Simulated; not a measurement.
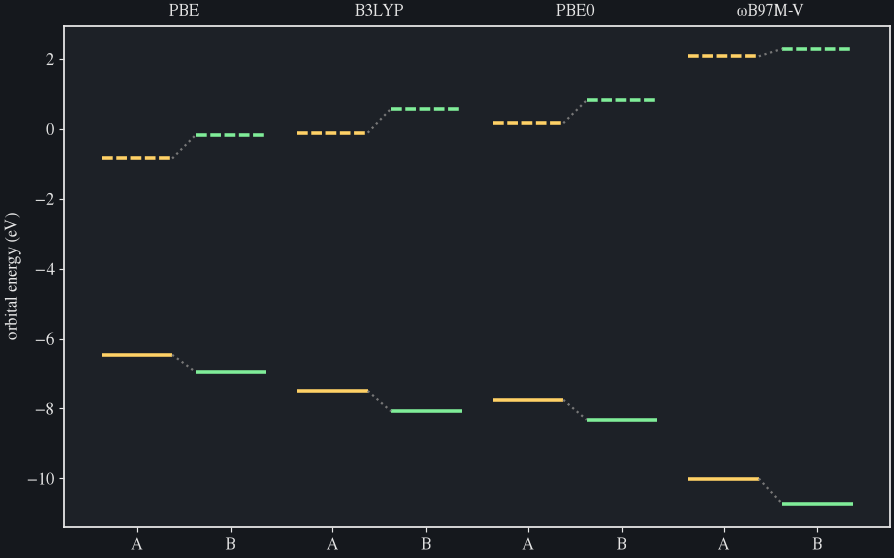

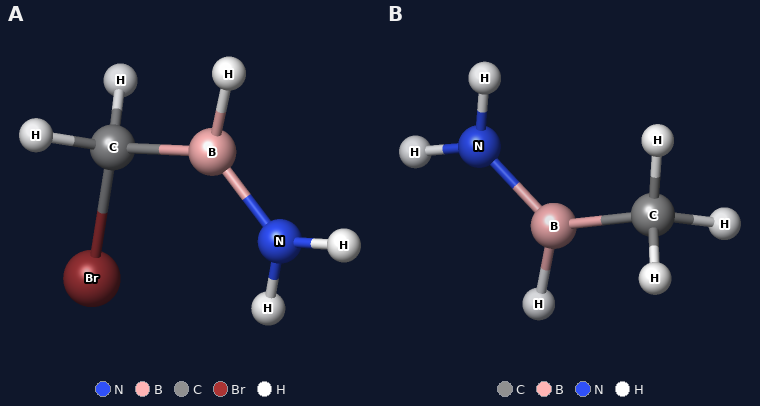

One change: A, CH₅BBrN (SMILES NBCBr), becomes B, CH₆BN (SMILES CBN). Br on C is replaced by H. HOMO (solid) and LUMO (dashed) computed in def2-TZVPP at PBE0-D4/def2-TZVP geometries, both minima by their frequencies, gas phase. Empty levels above zero depend strongly on the basis.

### What does the change do to HOMO and LUMO?

PBE: the HOMO falls by 0.49 eV, the LUMO rises by 0.67 eV, and the separation goes from 5.62 to 6.77 eV. B3LYP: the HOMO falls by 0.58 eV, the LUMO rises by 0.68 eV, and the separation goes from 7.39 to 8.65 eV. PBE0: the HOMO falls by 0.57 eV, the LUMO rises by 0.65 eV, and the separation goes from 7.91 to 9.14 eV. ωB97M-V: the HOMO falls by 0.73 eV, the LUMO rises by 0.22 eV, and the separation goes from 12.08 to 13.02 eV.

### Do the functionals agree on the effect?

They agree on the direction for both levels; the HOMO shift lies between −0.73 and −0.49 eV and the LUMO shift between 0.22 and 0.68 eV, while the separations themselves differ by up to 6.5 eV between functionals.

Note: one conformer of each flexible molecule.
